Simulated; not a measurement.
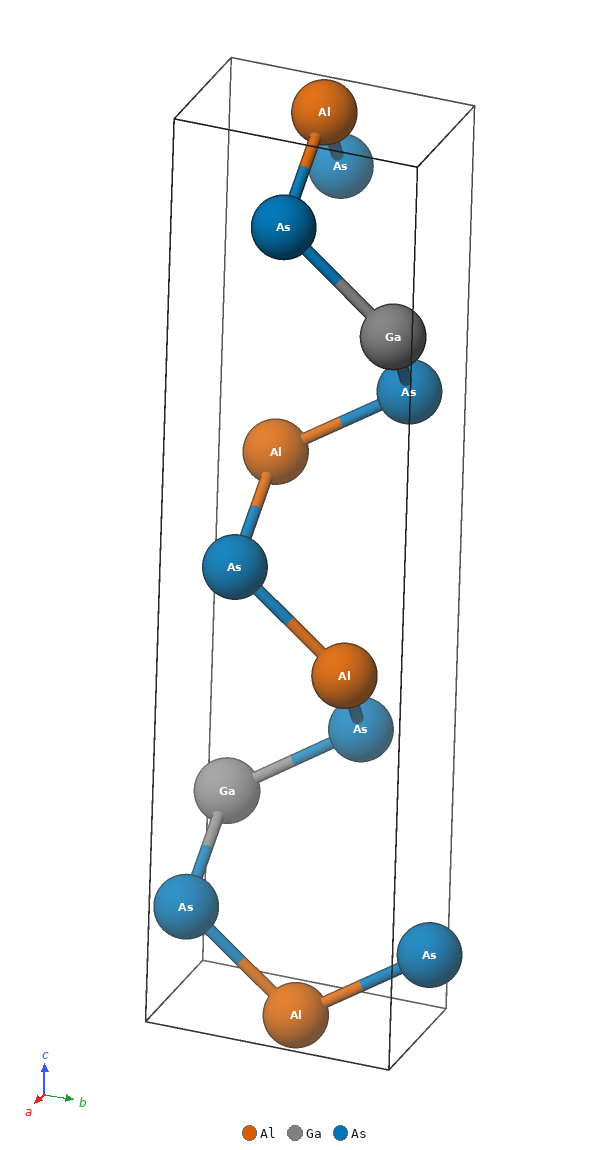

Crystal structure, ball-and-stick style, seen slightly off an axis. The wireframe shows the cell (the run's own, in a reduced setting).

```xyz
10
Lattice="0.0000 -4.0562 0.0000 4.0562 0.0000 0.0000 -2.0281 2.0281 14.3348" Properties=species:S:1:pos:R:3 pbc="T T T"
Al    2.0281   -2.0281    0.0000
Al    2.0281   -2.0281    5.7365
Al    0.0000    0.0000    8.5983
Ga    2.0281   -2.0281   11.4664
Ga    0.0000    0.0000    2.8684
As    0.0000   -2.0281    1.4252
As    2.0281    0.0000    4.3113
As    0.0000   -2.0281    7.1674
As    2.0281    0.0000   10.0235
As    0.0000   -2.0281   12.9096
```

Theory: DFT PBE, scalar-relativistic, plane waves, PAW. Numerical settings: a 420 eV plane-wave basis, k-points about 0.22 Å⁻¹ apart, Gaussian smearing of 0.02 eV, no spin polarisation.

How charged are the atoms, by the Bader scheme?

Al +1.94 e; Ga +0.69 e; As -1.94 to -1.32 e.

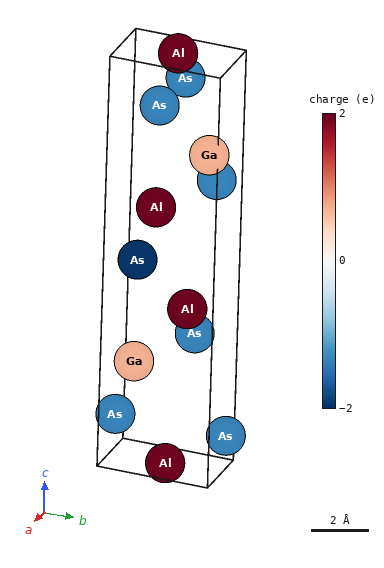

The atoms coloured by those charges.

Its origin is a structure type filled with these elements by a generator (whether the compound takes this form wasn't checked). Earlier steps of the study, as a rule a relaxation of our own, may have changed the cell and positions, so they can lie some per cent off the listed ones. It went into a calculation with the program.

Time and hardware: the PBE single point behind this (10 atoms in its input) took 7.4 min of wall time on 4 threads of Intel Xeon at 2.5 GHz (Skylake/Cascade Lake), with a peak memory of 3.2 GiB. Command: `dft run input.yaml --threads 4 --pin off --max-ram 8192MiB --backend cpu --events-out ev --progress --plain --runs-dir out`. The host was shared with other jobs. The program was a development build.
